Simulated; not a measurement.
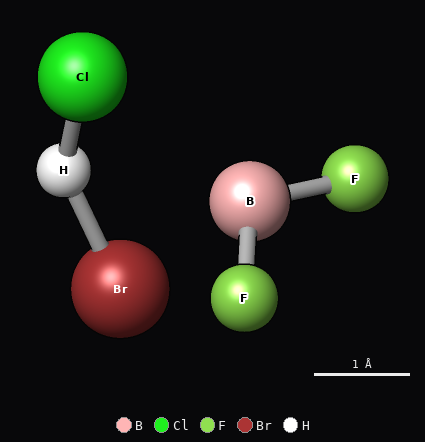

The structure as given in the input (ball-and-stick view, seen at a tilt).

## Run report: BHBrClF₂, geometry relaxation

BHBrClF₂, computed with RKS revPBE-D4/def2-SVP.

The input holds or restrains some coordinates. It belongs to a series of runs on one base structure; here: pulled along the bonds that form and break, towards end B.

What the program printed
```
The last accepted step is kept in [file] (removed where the run ends without a failure and the disk answers)
Engine: dft, aarch64-unknown-linux-gnu
Functional definition: revPBE
  parameter kappa = 1.245
  parameter beta = 0.06672455060314922
  exchange = pbe_x(kappa = kappa, mu = beta*pi^2/3)
  correlation = pbe_c(beta = beta)
1048 factors; their error is unknown
mean field evaluation 1: about -88667.2790 eV, gradient 3.6e1 eV
mean field evaluation 2: about -88661.0775 eV, gradient 7.3e1 eV
mean field evaluation 4: about -88669.2881 eV, gradient 1.9e0 eV
mean field evaluation 8: about -88669.2095 eV, gradient 6.9e-2 eV
mean field evaluation 16: about -88669.2095 eV, gradient 4.2e-5 eV
mean field -88669.20947953 eV, -3258.5333462240 hartree, gradient 4.2e-5 eV, S^2 0.000000; 0 other end points of the search recorded, 0 dependent functions left out
the calculation of the forces begins
reference -88669.20951400 eV, -3258.5333474907 hartree; 38, 38 occupied and 59, 59 virtual orbitals, 1048 factors
relax step   1: F+E_penalty+E_count = -88669.68169304 eV  Δ(F+E_penalty+E_count) = +0.000e0 eV  max|allowed force component| = 7.426e0 eV/Å  E_restraint = 36.50043161 eV  max|allowed force component, restraints' pulls added| = 3.653e1 eV/Å  Δτ_max = 0.0000 Å  (27 SCF iters, accepted)
  distance B 0 - Br 4 = 2.3400 Å
  distance H 5 - Cl 1 = 1.3352 Å
  distance B 0 - Cl 1 = 2.2100 Å
  distance H 5 - Br 4 = 1.4774 Å
these checks for a lower state are left out or cut short: starts, cluster_reference, orbital_swaps, neighbouring_geometries, increment
1048 factors; their error is unknown
mean field -88670.44248075 eV, -3258.5786581831 hartree, gradient 8.2e-5 eV, S^2 0.000000; 0 other end points of the search recorded, 0 dependent functions left out
the calculation of the forces begins
reference -88670.44251551 eV, -3258.5786594602 hartree; 38, 38 occupied and 59, 59 virtual orbitals, 1048 factors
relax step   2: F+E_penalty+E_count = -88670.89594711 eV  Δ(F+E_penalty+E_count) = -1.214e0 eV  max|allowed force component| = 4.023e0 eV/Å  E_restraint = 19.32153596 eV  max|allowed force component, restraints' pulls added| = 2.523e1 eV/Å  Δτ_max = 0.1979 Å  (28 SCF iters, accepted)
  distance B 0 - Br 4 = 2.2981 Å
  distance H 5 - Cl 1 = 1.3319 Å
  distance B 0 - Cl 1 = 2.4550 Å
  distance H 5 - Br 4 = 1.8259 Å
these checks for a lower state are left out or cut short: starts, cluster_reference, orbital_swaps, neighbouring_geometries, increment
1048 factors; their error is unknown
mean field -88671.10057407 eV, -3258.6028426665 hartree, gradient 6.8e-5 eV, S^2 0.000000; 0 other end points of the search recorded, 0 dependent functions left out
the calculation of the forces begins
reference -88671.10060983 eV, -3258.6028439805 hartree; 38, 38 occupied and 59, 59 virtual orbitals, 1048 factors
relax step   3: F+E_penalty+E_count = -88671.53834979 eV  Δ(F+E_penalty+E_count) = -6.424e-1 eV  max|allowed force component| = 4.219e0 eV/Å  E_restraint = 6.74053049 eV  max|allowed force component, restraints' pulls added| = 1.520e1 eV/Å  Δτ_max = 0.1949 Å  (29 SCF iters, accepted)
  distance B 0 - Br 4 = 2.1883 Å
  distance H 5 - Cl 1 = 1.2988 Å
  distance B 0 - Cl 1 = 2.7228 Å
  distance H 5 - Br 4 = 2.1945 Å
these checks for a lower state are left out or cut short: starts, cluster_reference, orbital_swaps, neighbouring_geometries, increment
1048 factors; their error is unknown
mean field evaluation 32: about -88671.7642 eV, gradient 5.9e-2 eV
mean field -88671.76416644 eV, -3258.6272292363 hartree, gradient 5.1e-5 eV, S^2 0.000000; 0 other end points of the search recorded, 0 dependent functions left out
the calculation of the forces begins
reference -88671.76420228 eV, -3258.6272305532 hartree; 38, 38 occupied and 59, 59 virtual orbitals, 1048 factors
relax step   4: F+E_penalty+E_count = -88672.17314495 eV  Δ(F+E_penalty+E_count) = -6.348e-1 eV  max|allowed force component| = 2.521e0 eV/Å  E_restraint = 0.81555099 eV  max|allowed force component, restraints' pulls added| = 5.389e0 eV/Å  Δτ_max = 0.1947 Å  (29 SCF iters, accepted)
  distance B 0 - Br 4 = 2.0540 Å
  distance H 5 - Cl 1 = 1.3019 Å
  distance B 0 - Cl 1 = 2.9684 Å
  distance H 5 - Br 4 = 2.5472 Å
these checks for a lower state are left out or cut short: starts, cluster_reference, orbital_swaps, neighbouring_geometries, increment
1048 factors; their error is unknown
mean field -88671.80353000 eV, -3258.6286758203 hartree, gradient 6.0e-5 eV, S^2 0.000000; 0 other end points of the search recorded, 0 dependent functions left out
the calculation of the forces begins
reference -88671.80356659 eV, -3258.6286771652 hartree; 38, 38 occupied and 59, 59 virtual orbitals, 1048 factors
relax step   5: F+E_penalty+E_count = -88672.20426259 eV  Δ(F+E_penalty+E_count) = -3.112e-2 eV  max|allowed force component| = 2.084e0 eV/Å  E_restraint = 0.02317556 eV  max|allowed force component, restraints' pulls added| = 2.818e0 eV/Å  Δτ_max = 0.1945 Å  (29 SCF iters, accepted)
  distance B 0 - Br 4 = 2.0339 Å
  distance H 5 - Cl 1 = 1.3906 Å
  distance B 0 - Cl 1 = 3.0846 Å
  distance H 5 - Br 4 = 2.7719 Å
these checks for a lower state are left out or cut short: starts, cluster_reference, orbital_swaps, neighbouring_geometries, increment
1048 factors; their error is unknown
mean field -88671.65703836 eV, -3258.6232923518 hartree, gradient 5.6e-5 eV, S^2 0.000000; 0 other end points of the search recorded, 0 dependent functions left out
the calculation of the forces begins
reference -88671.65707471 eV, -3258.6232936876 hartree; 38, 38 occupied and 59, 59 virtual orbitals, 1048 factors
relax step   6: F+E_penalty+E_count = -88672.03947765 eV  Δ(F+E_penalty+E_count) = +1.648e-1 eV  max|allowed force component| = 2.804e0 eV/Å  E_restraint = 0.04596293 eV  max|allowed force component, restraints' pulls added| = 2.754e0 eV/Å  Δτ_max = 0.1943 Å  (31 SCF iters, rejected (line search))
  distance B 0 - Br 4 = 1.9969 Å
  distance H 5 - Cl 1 = 1.3437 Å
  distance B 0 - Cl 1 = 3.0708 Å
  distance H 5 - Br 4 = 2.7699 Å
these checks for a lower state are left out or cut short: starts, cluster_reference, orbital_swaps, neighbouring_geometries, increment
1048 factors; their error is unknown
mean field -88671.97332750 eV, -3258.6349157635 hartree, gradient 1.1e-5 eV, S^2 0.000000; 0 other end points of the search recorded, 0 dependent functions left out
the calculation of the forces begins
reference -88671.97336368 eV, -3258.6349170928 hartree; 38, 38 occupied and 59, 59 virtual orbitals, 1048 factors
relax step   7: F+E_penalty+E_count = -88672.37206349 eV  Δ(F+E_penalty+E_count) = -1.678e-1 eV  max|allowed force component| = 9.976e-1 eV/Å  E_restraint = 0.03037301 eV  max|allowed force component, restraints' pulls added| = 1.078e-1 eV/Å  Δτ_max = 0.0971 Å  (30 SCF iters, accepted)
  distance B 0 - Br 4 = 2.0069 Å
  distance H 5 - Cl 1 = 1.3396 Å
  distance B 0 - Cl 1 = 3.0580 Å
  distance H 5 - Br 4 = 2.7487 Å
1048 factors; their error is unknown
mean field evaluation 64: about -88671.9733 eV, gradient 6.5e-2 eV
```

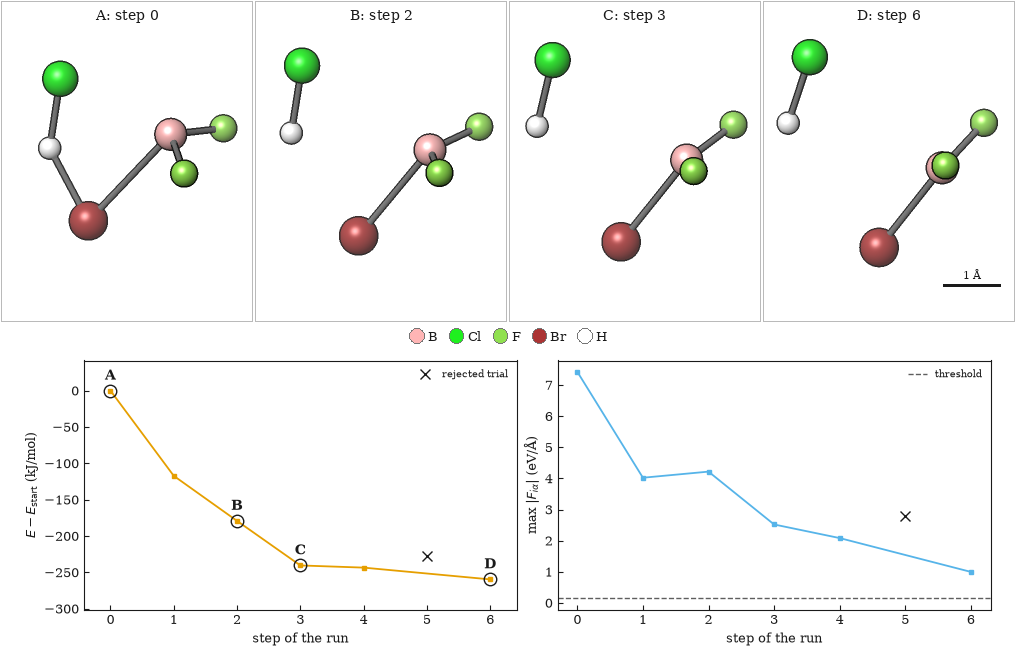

Frames of the restrained relaxation (ball-and-stick view, seen at a tilt) above the curves, on which the letters mark them (the first geometry is step 0 here and step 1 in the log).

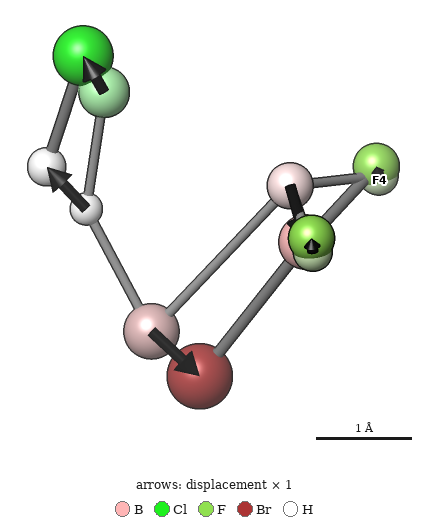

Start (faint) and end (solid) with the displacements as black arrows, at true length (ball-and-stick view, seen at a tilt). The two geometries are laid on each other by the best rigid fit. The atom that moves furthest after the best rigid fit is Br5 (0.70 Å). Largest moves by element: Br 0.70 Å, B 0.64 Å, H 0.61 Å, Cl 0.45 Å, F 0.16 Å. Among the contacts that change: Br5–H6 1.477 → 2.749 Å, B1–Br5 2.340 → 2.007 Å, Cl2–H6 1.335 → 1.340 Å. Bonds break: Br5–H6 (1.48 → 2.75 Å). Among the angles that change: F3–B1–Br5 97.0° → 119.1°, F4–B1–Br5 101.2° → 119.1°. After 6 geometry steps the energy has fallen by 259.6 kJ/mol. The largest force component goes from 7.4 to 1 eV/Å. The line search rejected the trial step at point 5 (counted from 0) and went back. (Atoms are counted from 1 in the order of the input.)

```
mean field -88671.97332750 eV, -3258.6349157635 hartree, gradient 1.1e-5 eV, S^2 0.000000; 1 other end points of the search recorded, 0 dependent functions left out
the calculation of the forces begins
reference -88671.97336368 eV, -3258.6349170928 hartree; 38, 38 occupied and 59, 59 virtual orbitals, 1048 factors
Total energy: -88672.37209966 eV, -3258.6495703700 hartree
Atom 0 at     0.020816    -0.498223    -0.391868 Å, force     0.072950    -0.850597     0.266724 eV/Å
Atom 1 at    -0.003733     0.269093     2.568164 Å, force     0.044379    -0.992267    -0.060127 eV/Å
Atom 2 at     1.158645     0.145990    -0.590895 Å, force    -0.077862    -0.060685    -0.019066 eV/Å
Atom 3 at    -1.147581     0.082370    -0.598859 Å, force     0.027677    -0.027333    -0.028311 eV/Å
Atom 4 at     0.072341    -2.448576     0.078567 Å, force    -0.022307     0.933268    -0.247512 eV/Å
Atom 5 at     0.054411    -1.064255     2.453191 Å, force    -0.044836     0.997613     0.088291 eV/Å
Dipole moment:     0.007342    -0.172309     0.038198 e Å
```

Trajectory as extended XYZ (Å, eV, eV/Å), 7 frames, from step=1 to step=7
```
6
Properties=species:S:1:pos:R:3:forces:R:3 step=1 energy=-88669.68169
B     0.0000    0.0000    0.0000    0.0954  -3.6510   0.5523
Cl    0.0000    0.0000    2.2100   -0.3137   7.4262   1.3212
F     1.1431    0.0000   -0.6600    0.5005   1.5934   0.3709
F    -1.1431    0.0000   -0.6600   -0.4588   1.3565   0.5153
Br    0.0978   -2.2185    0.7379    0.0823  -4.7081  -3.9027
H     0.0571   -1.2951    1.8904    0.0944  -2.0171   1.1429
6
Properties=species:S:1:pos:R:3:forces:R:3 step=2 energy=-88670.89595
B     0.0024   -0.0933   -0.0853    0.0610  -4.0231   0.5164
Cl   -0.0029    0.0697    2.3643   -0.1153   2.8285   0.2848
F     1.1573    0.0138   -0.6736    0.8344   1.6383  -0.0026
F    -1.1558    0.0117   -0.6717   -0.7296   1.3735   0.1701
Br    0.1002   -2.2978    0.5565   -0.1137  -0.4177  -0.7225
H     0.0537   -1.2178    2.0280    0.0632  -1.3996  -0.2463
6
Properties=species:S:1:pos:R:3:forces:R:3 step=3 energy=-88671.53835
B     0.0056   -0.2263   -0.1962    0.0085  -4.2192   0.3940
Cl   -0.0050    0.1236    2.5040   -0.0508   1.2671   0.0905
F     1.1731    0.0362   -0.6812    0.9240   1.6505  -0.1836
F    -1.1693    0.0305   -0.6768   -0.7371   1.3340   0.0086
Br    0.0999   -2.3390    0.3661   -0.1814   0.8192  -0.1083
H     0.0506   -1.1385    2.2024    0.0368  -0.8516  -0.2013
6
Properties=species:S:1:pos:R:3:forces:R:3 step=4 energy=-88672.17314
B     0.0091   -0.3821   -0.3129    0.0868  -2.5214  -0.2985
Cl   -0.0075    0.1926    2.5993   -0.0082   0.2417  -0.0490
F     1.1887    0.0770   -0.6744   -0.2020   0.8912   0.1474
F    -1.1811    0.0622   -0.6662    0.2955   0.6195   0.2514
Br    0.0964   -2.3727    0.1860   -0.1779   0.9146  -0.0302
H     0.0493   -1.0905    2.3865    0.0059  -0.1456  -0.0211
6
Properties=species:S:1:pos:R:3:forces:R:3 step=5 energy=-88672.20426
B     0.0154   -0.4974   -0.4694    0.4678  -1.1881   1.2624
Cl   -0.0096    0.2741    2.5171    0.0941  -2.0168   0.1660
F     1.1500    0.1601   -0.5922    0.1832  -0.0684  -0.3562
F    -1.1350    0.1118   -0.5788   -0.5750   0.0663  -0.3867
Br    0.0812   -2.4473    0.1055   -0.0756   1.1230  -0.6046
H     0.0529   -1.1150    2.5360   -0.0946   2.0841  -0.0810
6
Properties=species:S:1:pos:R:3:forces:R:3 step=6 energy=-88672.03948 accepted=F
B     0.0266   -0.4595   -0.2968   -0.0044   0.4730  -2.8044
Cl   -0.0027    0.2216    2.6974    0.0467  -1.0874  -0.3150
F     1.1553    0.1628   -0.7856   -1.1881  -0.8648   1.4447
F    -1.1411    0.0888   -0.7716    1.1705  -0.6862   1.3716
Br    0.0685   -2.4132    0.1143    0.0186   1.0921   0.1769
H     0.0484   -1.1141    2.5606   -0.0433   1.0733   0.1262
6
Properties=species:S:1:pos:R:3:forces:R:3 step=7 energy=-88672.37206
B     0.0208   -0.4982   -0.3919    0.0730  -0.8506   0.2667
Cl   -0.0037    0.2691    2.5682    0.0444  -0.9923  -0.0601
F     1.1586    0.1460   -0.5909   -0.0779  -0.0607  -0.0191
F    -1.1476    0.0824   -0.5989    0.0277  -0.0273  -0.0283
Br    0.0723   -2.4486    0.0786   -0.0223   0.9333  -0.2475
H     0.0544   -1.0643    2.4532   -0.0448   0.9976   0.0883
```

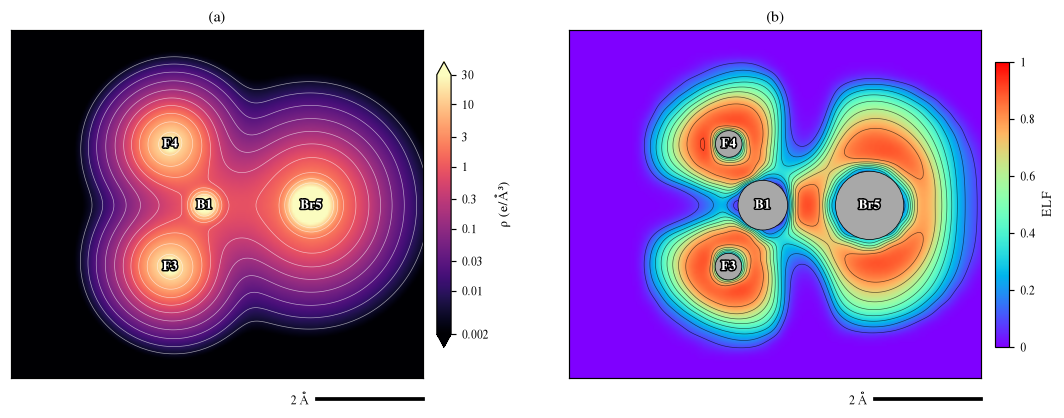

(a) electron density; (b) ELF on the plane of atoms F3, B1 and Br5. Grey discs, where drawn, cover atomic cores. The section cuts through B, F and Br sites. B–F (1.32 Å): ρ at the midpoint is about 2.2 e/Å³; the ELF peaks at about 0.85 between the atoms (a polar covalent bond).

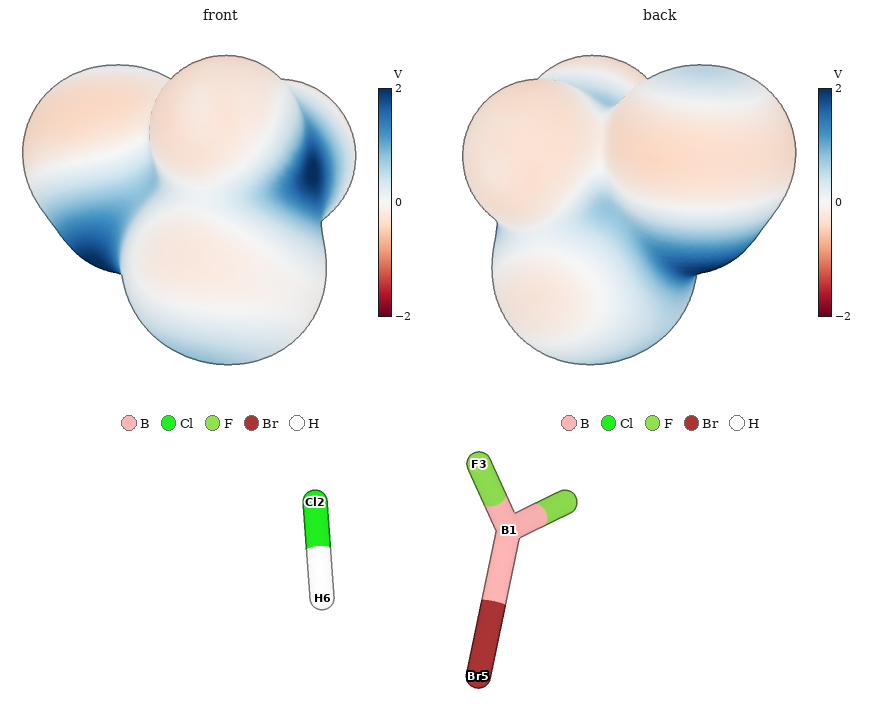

The molecular electrostatic potential painted on the density surface at 0.002 e/bohr³, seen at a tilt and from behind; red is negative and blue positive. The bare structure is drawn below in the same view.

This output came from the following input.

Input
```yaml
crystal:
  periodic: [false, false, false]
  atoms:
    - { symbol: B, position_ang: [0.0, 0.0, 0.0] }
    - { symbol: Cl, position_ang: [0.0, 0.0, 2.21] }
    - { symbol: F, position_ang: [1.1431, 0.0, -0.66] }
    - { symbol: F, position_ang: [-1.1431, 0.0, -0.66] }
    - { symbol: Br, position_ang: [0.0978, -2.2185, 0.7379] }
    - { symbol: H, position_ang: [0.0571, -1.2951, 1.8904] }
basis:
  gaussian: { orbitals: def2-SVP }
hamiltonian:
  xc: revpbe
  dispersion: d4
relax:
  f_tol: 0.15
  max_steps: 25
  restrain:
    - { distance: [0, 4], at: 2.04, k: 30.0 }
    - { distance: [5, 1], at: 1.37, k: 30.0 }
    - { distance: [0, 1], at: 3.06, k: 30.0 }
    - { distance: [5, 4], at: 2.75, k: 30.0 }
output:
  orbitals: {}
```

Command:
```bash
dft run input.yaml --threads 2 --pin off --max-ram 3072MiB --backend cpu --events-out ev --progress --plain --runs-dir out
```

Key numbers

- outcome: converged under the restraints of the input
- total energy: −88672.3721 eV
- mean-field energy: −88671.9734 eV
- largest force (length of the vector) at the end, held atoms and coordinates included: 1.003 eV/Å
- hardware: 2 threads of Arm Neoverse V1, 24 GiB of memory available, shared host
- wall time: 14 s (CPU time 25 s)
- peak memory: 0.15 GiB
